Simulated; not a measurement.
**C3H9BrSn: single-point calculation**

C3H9BrSn, SMILES [CH3][Sn]([CH3])([CH3])[Br], set up with RKS CCSD(T)/STO-3G.

The geometry comes from this level: PBE0-D4/def2-TZVP.

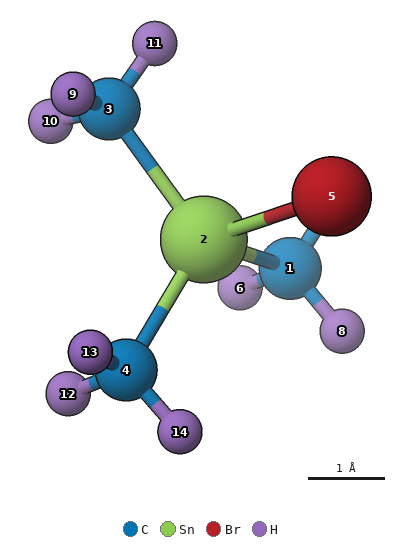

Figure 1. The structure (ball-and-stick view, seen at a tilt; atoms are numbered from 1 in the order of the input). Sticks mark near contacts. Bond lengths as drawn: Br–Sn 2.51 Å, C–H 1.09 Å and C–Sn 2.13 Å.

**Input**
```yaml
crystal:
  periodic: [false, false, false]
  atoms:
    - {symbol: C, position_ang: [-1.824554, 0.958234, 0.176330]}
    - {symbol: Sn, position_ang: [0.157157, 0.258788, -0.195643]}
    - {symbol: C, position_ang: [1.341920, 0.097118, 1.572124]}
    - {symbol: C, position_ang: [0.220618, -1.489506, -1.418022]}
    - {symbol: Br, position_ang: [1.248745, 2.060293, -1.560963]}
    - {symbol: H, position_ang: [-2.374985, 0.228216, 0.772237]}
    - {symbol: H, position_ang: [-1.782745, 1.903884, 0.716324]}
    - {symbol: H, position_ang: [-2.341565, 1.111382, -0.770691]}
    - {symbol: H, position_ang: [2.364643, -0.166475, 1.303526]}
    - {symbol: H, position_ang: [0.933261, -0.672492, 2.229171]}
    - {symbol: H, position_ang: [1.346398, 1.051942, 2.097370]}
    - {symbol: H, position_ang: [-0.230942, -2.332333, -0.891955]}
    - {symbol: H, position_ang: [1.256111, -1.729627, -1.658205]}
    - {symbol: H, position_ang: [-0.326861, -1.308821, -2.342804]}
basis:
  gaussian: {orbitals: STO-3G}
hamiltonian: {xc: {name: CCSD(T)}}
scf: {lower_state_search: light}
```

Run on 2 CPU threads, shared host.

Command:
```bash
dft run in.yaml --threads 2 --pin off --events-out ev --progress --plain --max-ram 32768MiB --backend cpu
```

**Log**
```
Error: YAML parse error: error: line 20 column 19: hamiltonian.xc: no functional is named "CCSD(T)"; the names, which are not case-sensitive, are SVWN5, SPW92, PBE, PBE0, PBEsol, revPBE, revPBE0, RPBE, rPW86-PBE, HSE06, wPBEh, LC-wPBE, HISS, HF, BLYP, B3LYP, B3LYP5, BHLYP, CAM-B3LYP, r2SCAN, r2SCANh, r2SCAN0, r2SCAN50, B97, wB97, wB97X, wB97X-V, B97M-V, wB97M-V, B2PLYP, B2GP-PLYP, PBE0-DH, PBE-QIDH
  --> <input>:20:19
   |
18 | basis:
19 |   gaussian: {orbitals: STO-3G}
20 | hamiltonian: {xc: {name: CCSD(T)}}
   |                   ^ hamiltonian.xc: no functional is named "CCSD(T)"; the names, which are not case-sensitive, are SVWN5, SPW92, PBE, PBE0, PBEsol, revPBE, revPBE0, RPBE, rPW86-PBE, HSE06, wPBEh, LC-wPBE, HISS, HF, BLYP, B3LYP, B3LYP5, BHLYP, CAM-B3LYP, r2SCAN, r2SCANh, r2SCAN0, r2SCAN50, B97, wB97, wB97X, wB97X-V, B97M-V, wB97M-V, B2PLYP, B2GP-PLYP, PBE0-DH, PBE-QIDH
21 | scf: {lower_state_search: light}
   |
```

**What the run reported**

| quantity | value |
| --- | --- |
| outcome | refused by the program |

**What went wrong**

A setting was made wrong on purpose: method. The program refused the input: “YAML parse error: error: line 20 column 19: hamiltonian.xc: no functional is named "CCSD(T)" …”

Timing: the run behind this (14 atoms in its input) lasted 0.05 s of wall time on 2 threads of AMD EPYC 7R13. The machine was shared with other jobs. The program was a development build.
